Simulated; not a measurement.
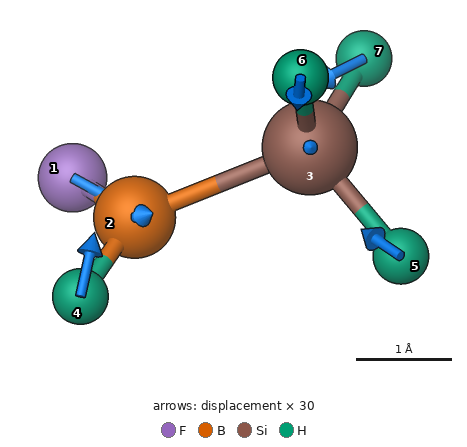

A relaxation of BSiH$_{4}$F. The starting structure is drawn; blue arrows show the displacements, magnified 30 times. The two geometries are superimposed by the best rigid fit.

A ball-and-stick model, seen from a free direction.

The start comes from PBE-D4/def2-SVP.

Level of theory: RKS PBE0-D4/def2-TZVP. Set-up: force threshold 0.005 eV/Å; at most 150 steps.

Question: Describe the change and its energy.

Answer: The largest move after the best rigid fit is that of F1, 0.026 Å. By element the largest moves are F 0.026 Å, H 0.025 Å, B 0.010 Å, Si 0.004 Å. Near-neighbour distances that change, for instance: B2–H4 1.225 → 1.203 Å, Si3–H5 1.509 → 1.490 Å, F1–B2 1.332 → 1.321 Å, B2–Si3 2.042 → 2.035 Å. The energy falls by 1.79 kJ/mol in 3 accepted moves (4 points after the start). Largest force component: 0.47 eV/Å at the start, 0.0036 eV/Å at the end. The line search rejected the trial step at point 2 of the run, counted from 0.

Timing: the PBE0-D4/def2-TZVP relaxation behind this (7 atoms in its input) took 7.5 s on 2 threads (processor not recorded). The program was a development build.
